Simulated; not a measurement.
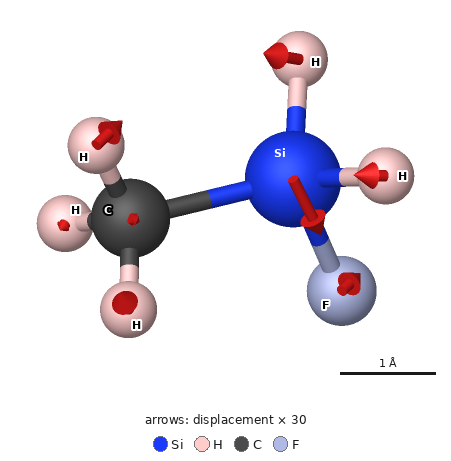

This is a relaxation of CH5FSi. The starting structure is drawn; red arrows show the displacements, 30 times their true length. The two geometries are superimposed by the best rigid fit.

Style: ball-and-stick. Shown at a tilt.

It is one of the separated products of a reaction.

Level of theory: RKS PBE0-D4/def2-TZVP. Set-up: force threshold 0.005 eV/Å; at most 200 steps.

> Atoms of which element are displaced furthest, and by how much?

Silicon: up to 0.026 Å, against 0.019 Å for hydrogen.

> Describe the change and its energy.

The largest move after the best rigid fit is that of the Si atom, 0.026 Å. By element the largest moves are Si 0.026 Å, H 0.019 Å, F 0.013 Å, C 0.004 Å. Some distances before and after: F–Si 1.627 → 1.604 Å, C–Si 1.847 → 1.853 Å. After 5 geometry steps the energy has fallen by 1.20 kJ/mol. Largest force component: 0.92 eV/Å at the start, 0.0018 eV/Å at the end. Cost: 11 s on 8 threads of Intel Xeon @ 2.50GHz (shared host).
